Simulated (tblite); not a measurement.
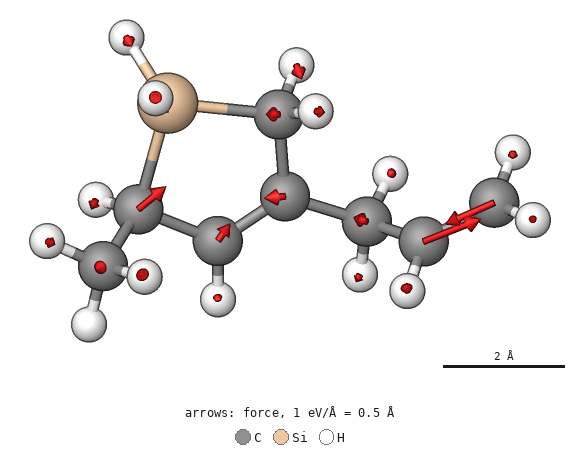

Starting geometry of C8H14Si with the computed forces as red arrows. The picture is a ball-and-stick view, seen face on.

Computed with tblite 0.8.0, GFN2-xTB geometry optimisation, gas phase. 

**Is this structure relaxed? If not, where do the atoms go?**

It isn't relaxed: the largest force vector, on a C atom, is 2.21 eV/Å. The final displacements have little in common with the starting forces (cosine between the two patterns 0.26). An H atom moves most after the best rigid fit: 0.13 Å. Largest moves by element: H 0.13 Å, C 0.09 Å, Si 0.03 Å. Near-neighbour distances that change, for instance: C–Si 1.956 → 1.915 Å, C–C 1.354 → 1.320 Å, H–Si 1.492 → 1.465 Å, C–C 1.524 → 1.506 Å. Bond angles that change, for instance: Si–C–H 107.3° → 111.9°, Si–C–H 109.6° → 113.6°, Si–C–H 109.6° → 113.1°. The energy falls by 16.5 kJ/mol in 60 geometry steps. Cost: 0.88 s on 1 thread of Arm Neoverse N1 (shared host).
